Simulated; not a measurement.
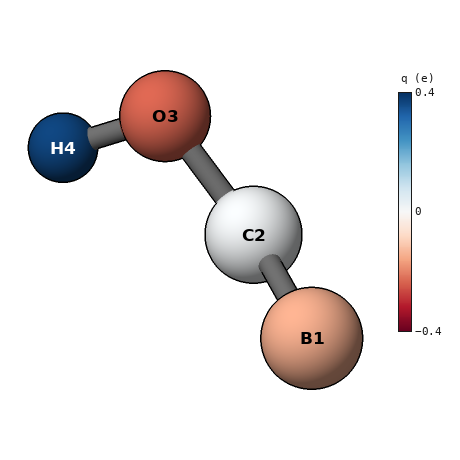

Atoms are coloured by their Mulliken charges. Computed geometry: PBE0-D4/def2-TZVP optimisation. No frequency run is at hand to confirm it as a minimum. Method: RKS PBE0-D4/def2-TZVP.

Which atom carries the highest charge (most positive or least negative)?

H4 (0.37 e).

And the lowest?

O3 (−0.23 e).

List the Mulliken charges.

```json
{"atom": "B1", "value (e)": "−0.14"}
{"atom": "C2", "value (e)": "0.01"}
{"atom": "O3", "value (e)": "−0.23"}
{"atom": "H4", "value (e)": "0.37"}
```

Mulliken values depend strongly on the basis set and can even reverse the polarity of a bond.

Cost: the PBE0-D4/def2-TZVP run behind this (4 atoms in its input) needed 6 s (wall time) on 2 threads of Intel Xeon Platinum 8488C. The host was shared, so the time is rough. The program was a development build.
